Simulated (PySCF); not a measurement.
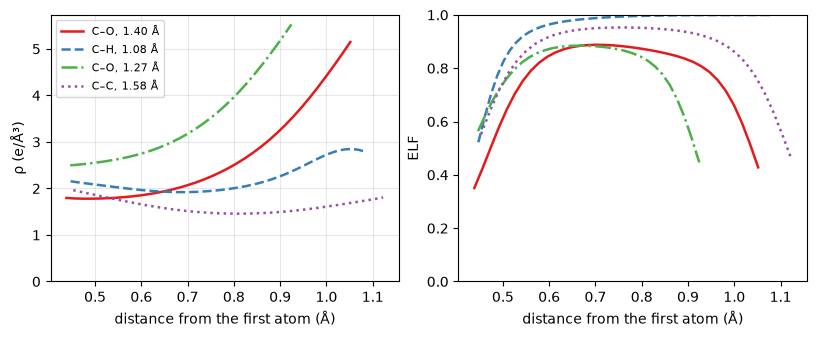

C3H7O2 (SMILES CO[C@H](C)[O]) (doublet). Total electron density and electron localisation function along straight lines between neighbouring atoms. The curves leave out the atomic cores.

Geometry: GFN2-xTB.

The calculation used UKS B3LYP, pcH-1 on C H O, non-relativistic, mean-field spin-orbit, GIAO (PySCF).

```xyz
12

C     1.8147   -0.0821    0.2304
O     0.6492    0.6824    0.0784
C    -0.4114    0.0148   -0.5959
C    -1.6819    0.1517    0.3255
O    -0.1836   -1.1626   -1.0286
H     2.2173   -0.3689   -0.7470
H     1.5990   -1.0055    0.7793
H     2.5251    0.5361    0.7737
H    -0.6648    0.7236   -1.4367
H    -1.5146   -0.4767    1.1950
H    -2.5478   -0.2001   -0.2239
H    -1.7999    1.1867    0.6238
```

**What can be read from the curves?**

C–O (1.40 Å): ρ at the midpoint is about 2.1 e/Å³, with its minimum of 1.8 e/Å³ about 0.5 Å from C; the ELF peaks at about 0.90 between the atoms; a shared but strongly polarised pair.
C–H (1.08 Å): ρ at the midpoint is about 2 e/Å³; the ELF climbs to about 1 towards the hydrogen, as it does in any bond to H (a covalent bond by its length).
C–O (1.27 Å): ρ is about 2.9 e/Å³ halfway; the ELF peaks at about 0.90 between the atoms; a polar covalent bond.
C–C (1.58 Å): ρ is about 1.5 e/Å³ halfway; the ELF peaks at about 0.95 between the atoms; localised, covalent bonding.

Cost: the PySCF run behind this (12 atoms in its input) took 24 s on one thread of Arm Neoverse V1, with a peak memory of 0.76 GiB. The host was shared, so the time is rough.
